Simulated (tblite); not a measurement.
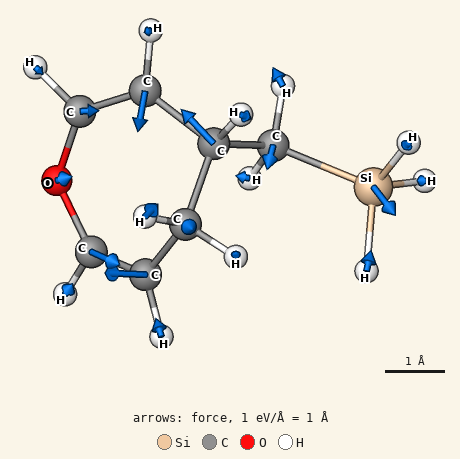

Starting geometry of C7H12OSi with the computed forces as blue arrows. A ball-and-stick model, seen face on.

Level of theory: GFN2-xTB geometry optimisation, gas phase in tblite. 

Is this structure relaxed? If not, where do the atoms go?

Answer. It isn't relaxed: the largest force vector, on a C atom, is 1.24 eV/Å. The final displacements have little in common with the starting forces (cosine between the two patterns 0.12). The energy falls by 2.91 kcal/mol in 101 geometry steps. An H atom moves most after the best rigid fit: 0.50 Å. By element the largest moves are H 0.50 Å, Si 0.23 Å, C 0.19 Å, O 0.09 Å. Near-neighbour distances that change, for instance: C–C 1.524 → 1.498 Å, H–Si 1.489 → 1.464 Å, C–C 1.348 → 1.328 Å, C–H 1.110 → 1.095 Å. Bond angles that change, for instance: C–C–C 115.7° → 111.8°, C–C–C 115.8° → 112.8°, C–C–H 105.0° → 107.9°.

The GFN2-xTB geometry optimisation behind this (21 atoms in its input) took 1.4 s (wall time) on one thread of Arm Neoverse N1, with a peak memory of 0.18 GiB. The host was shared, so the time is rough.
